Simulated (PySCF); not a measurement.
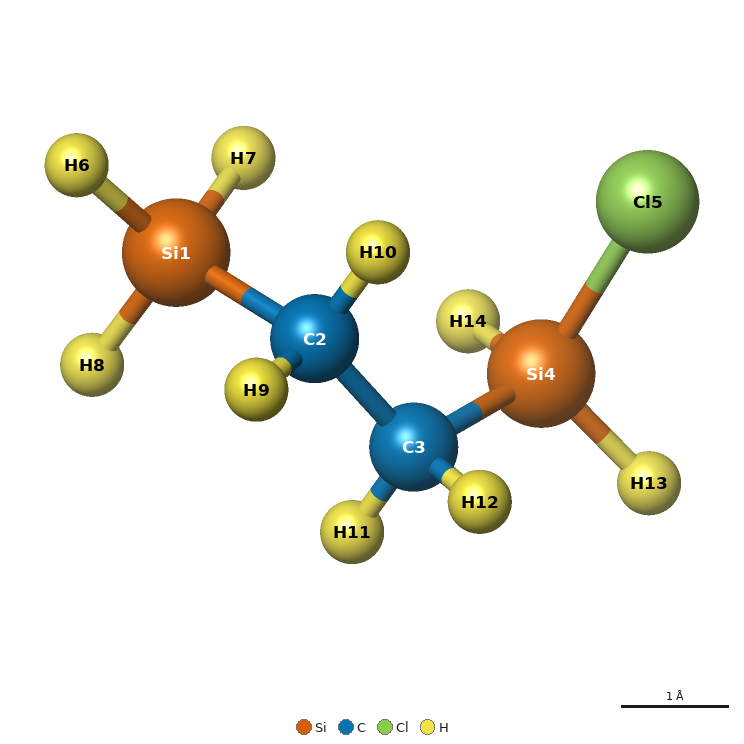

Numbered structure. Computed geometry: PBE0-D3(BJ)/def2-SVP optimisation. No frequency run is at hand to confirm it as a minimum.

> How are the neighbours of atom 4 arranged?

Si4 has 4 neighbours (C3 at 1.88, Cl5 at 2.08, H13 at 1.49, H14 at 1.49 Å); the arrangement is tetrahedral.

> Describe the coordination of atom 2.

C2 has 4 neighbours (Si1 at 1.89, C3 at 1.53, H9 at 1.10, H10 at 1.10 Å); the arrangement is tetrahedral.

> What is the geometry at Si1?

Si1 has 4 neighbours (C2 at 1.89, H6 at 1.49, H7 at 1.50, H8 at 1.50 Å); the arrangement is tetrahedral.

> How are the neighbours of atom 3 arranged?

C3 has 4 neighbours (C2 at 1.53, Si4 at 1.88, H11 at 1.11, H12 at 1.10 Å); the arrangement is tetrahedral.

> What is the dihedral angle Si1–C2–C3–Si4?

67° in size, that is gauche.

The PBE0-D3(BJ)/def2-SVP geometry optimisation behind this (14 atoms in its input) took 64 s of wall time on one thread of Arm Neoverse V1, with a peak memory of 0.55 GiB. The host was shared with other jobs, which can slow a run.
